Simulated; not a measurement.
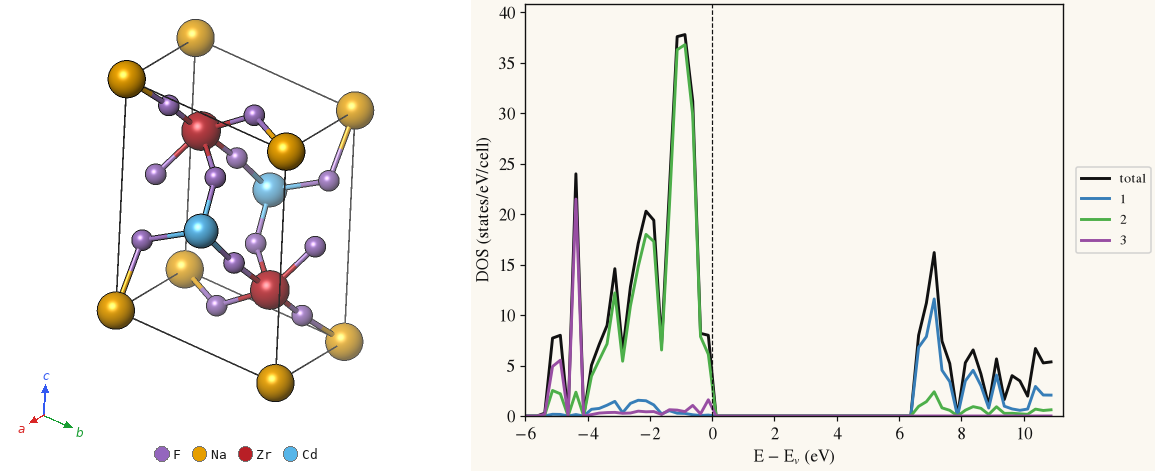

Density of states, beside the structure. Energies are counted from the top of the valence band. The partial curves are projected on Löwdin-orthogonalised atomic shells.

Structure: NaZr₂CdF₁₁, space group P-1, 15 atoms in the cell.

DFT with r2SCAN, PAW plane waves, no spin polarisation, 3×4×4 k mesh, 500 eV cutoff, Fermi-Dirac smearing of 0.079 eV.

The numbered curves are projections. Which is which? The candidates: Cd 4d, F 2p, Zr 4d.

Answer. 1 is Zr 4d; 2 is F 2p; 3 is Cd 4d.

Metal or insulator, going by the density of states?

Answer. There is a gap; over the k points computed it is 6.55 eV.

The structure was built from a prototype or by substitution, so it need not be a known phase. The atoms aren't at rest in this cell (largest force 1.0 eV/Å), so the relaxed material can differ.

Time and hardware: the run behind this (15 atoms in its input) needed 66 s of wall time on one thread of Intel Xeon Platinum 8375C (Ice Lake), with a peak memory of 1.4 GiB. The host was shared, so the time is rough. The program was a development build.
